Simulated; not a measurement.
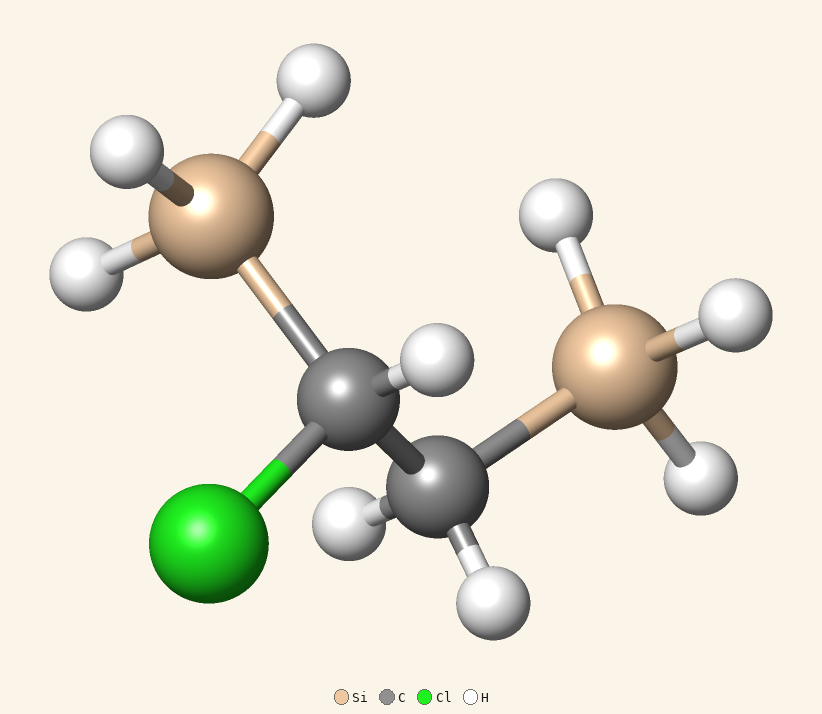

Simulated data, not a measurement (program: the program).

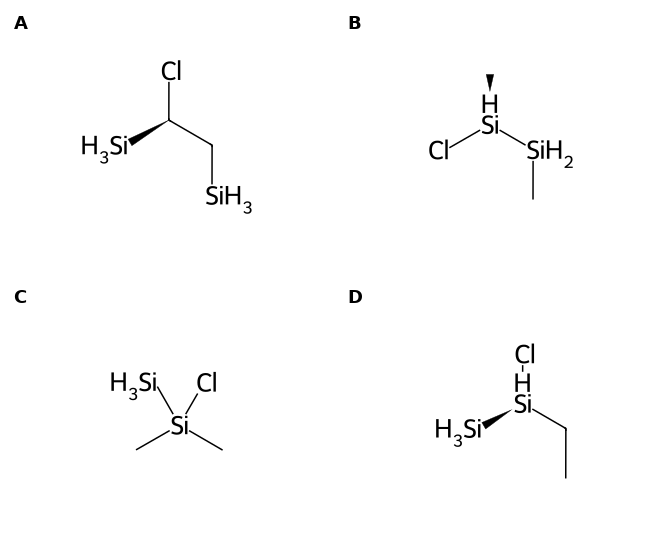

### Which structural formula matches the 3D model?

A, `[SiH3]C[C@@H]([SiH3])Cl`.

Timing: 4 timed runs behind this (inputs of 14 atoms) needed 11 to 25 s of wall time each, on 2 threads of AMD EPYC 7R13. The hosts were shared, and the program was a development build.
